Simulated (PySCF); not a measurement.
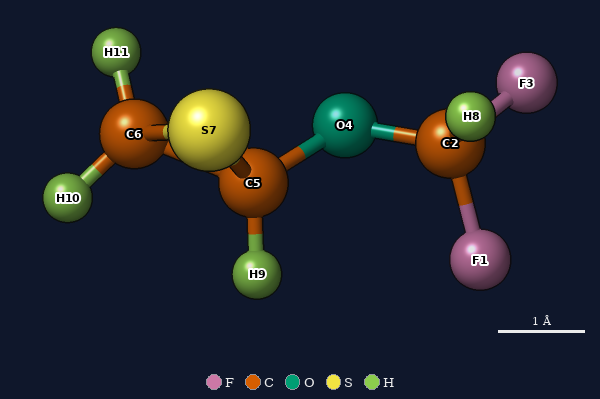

**Figure 1.** The input geometry (ball-and-stick view, seen at a tilt; atoms are numbered from 1 in the order of the input). Bond lengths as drawn: C–C 1.51 Å, C–F 1.37 to 1.42 Å, C–H 1.08 to 1.14 Å, C–O 1.36 to 1.42 Å and C–S 1.75 to 1.84 Å.

**NMR shielding calculation of C3H4F2OS**

The run: NMR shielding calculation of C3H4F2OS. Method and program: GIAO PBE0/pcSseg-1 NMR shielding, non-relativistic, gas phase (PySCF 2.14.0).

The geometry comes from this level: GFN2-xTB, MD frame at 250 fs, 400 K. It belongs to a series of runs on one base structure; here: MD frame at 250 fs, 400 K. Figures and captions count atoms from 1; the log counts them from 0 in places.

Input
```
{"job": {"kind": "nmr", "xc": "PBE0", "basis": "pcSseg-1", "pop": false}, "charge": 0, "multiplicity": 1}
F      2.107000    -0.947300    -0.461400
C      1.360200    -0.350100     0.586400
F      2.139000     0.662700     1.074600
O      0.233000     0.208000     0.071500
C     -0.706400    -0.687500    -0.505700
C     -2.171500    -0.317400    -0.558600
S     -1.660500    -1.662000     0.595000
H      1.291300    -1.084200     1.460500
H     -0.344600    -1.185000    -1.394700
H     -2.680100    -0.650900    -1.459700
H     -2.560800     0.578300    -0.100400
```

The first line tells a small driver script what to run in PySCF; the rest is the geometry in Å.

Machine: 1 CPU thread, shared host.

Command:
```bash
OMP_NUM_THREADS=1 python <driver script> task.json out
```

The program's output
```
coarse grid: 10624 points
cycle   1  E = -788.9939869326  dE =  1.051e+00  |g| = 8.704e-01  |ddm| = 2.985e+00
cycle   2  E = -788.8485938829  dE =  1.454e-01  |g| = 1.317e+00  |ddm| = 1.103e+00
cycle   3  E = -789.1265561972  dE = -2.780e-01  |g| = 4.626e-02  |ddm| = 6.569e-01
cycle   4  E = -789.1267789154  dE = -2.227e-04  |g| = 3.487e-02  |ddm| = 6.260e-02
cycle   5  E = -789.1269737829  dE = -1.949e-04  |g| = 8.520e-03  |ddm| = 2.624e-02
cycle   6  E = -789.1269853010  dE = -1.152e-05  |g| = 2.754e-03  |ddm| = 7.834e-03
cycle   7  E = -789.1269868293  dE = -1.528e-06  |g| = 4.224e-04  |ddm| = 2.814e-03
final grid: 101280 points
cycle   8  E = -789.1957732849  dE = -3.168e-05  |g| = 1.150e-02  |ddm| = 2.037e-02
cycle   9  E = -789.1957436421  dE =  2.964e-05  |g| = 1.681e-02  |ddm| = 1.726e-02
cycle  10  E = -789.1957983814  dE = -5.474e-05  |g| = 6.899e-04  |ddm| = 1.119e-02
cycle  11  E = -789.1957984791  dE = -9.764e-08  |g| = 3.834e-04  |ddm| = 1.036e-03
cycle  12  E = -789.1957985086  dE = -2.955e-08  |g| = 7.677e-05  |ddm| = 2.919e-04
cycle  13  E = -789.1957985096  dE = -9.595e-10  |g| = 1.983e-05  |ddm| = 7.025e-05
```

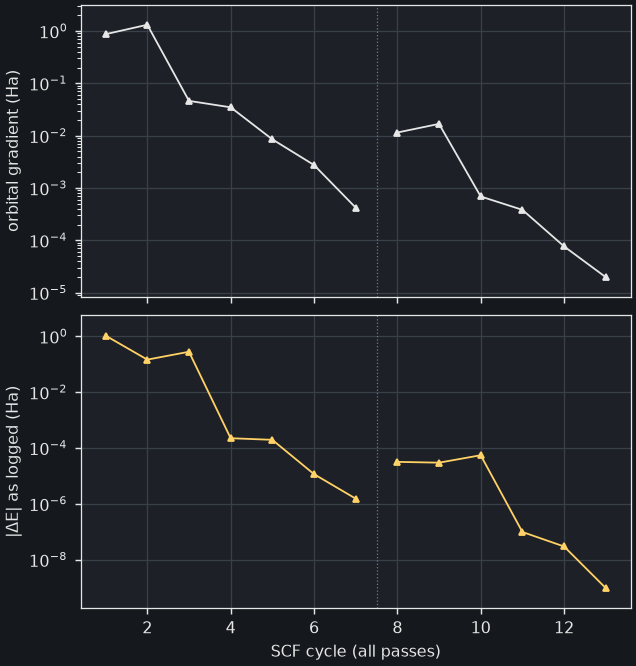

**Figure 2.** Convergence of the self-consistent field: orbital gradient and size of the energy change against the SCF cycle. The dotted line marks the change from a coarse to the final integration grid. The first 7 cycles use a coarse grid, the final grid takes over at cycle 8, and the field converges after 13 cycles in all.

```
converged SCF energy = -789.1957985096

GIAO shielding tensors (ppm)
atom      isotropic    diamagn.    paramagn.     s11        s22        s33       span
  0 F      241.450     473.557    -232.106    150.833    202.154    371.363    220.530
  1 C       51.860     235.774    -183.914     36.675     54.373     64.531     27.856
  2 F      253.517     470.903    -217.386    144.230    278.763    337.559    193.328
  3 O      182.551     399.372    -216.822    149.769    176.325    221.557     71.788
  4 C      116.284     243.139    -126.855     67.093    106.155    175.604    108.511
  5 C      159.818     252.666     -92.848    122.850    161.751    194.851     72.001
  6 S      666.658    1054.613    -387.956    221.472    716.318   1062.183    840.711
  7 H       24.216      25.896      -1.680     20.772     24.734     27.144      6.372
  8 H       26.542      28.836      -2.294     19.431     26.713     33.481     14.050
  9 H       29.560      28.036       1.525     23.444     25.216     40.022     16.578
 10 H       28.865      29.527      -0.662     23.563     25.885     37.148     13.586
```

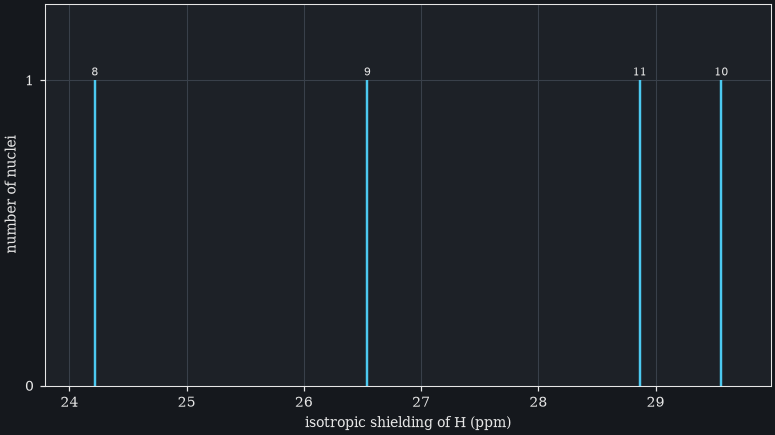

**Figure 3.** Isotropic shieldings of the hydrogen nuclei in this fixed geometry, labelled by atom number; shielding grows to the right, so chemical shift grows to the left. The least shielded is H8 (24.2 ppm), the most shielded H10 (29.6 ppm).

Summary

```tsv
quantity	value
outcome	converged
total energy	−789.195799 hartree
HOMO	−7.35 eV
LUMO	−0.43 eV
dipole moment	2.47 D
isotropic shielding, F	241.5 to 253.5 ppm
isotropic shielding, C	51.9 to 159.8 ppm
isotropic shielding, O	182.6 ppm
isotropic shielding, S	666.7 ppm
isotropic shielding, H	24.2 to 29.6 ppm
wall time	22 s
peak memory	0.7 GiB
```

Hardware: one thread of AMD EPYC. The machine was shared with other jobs.
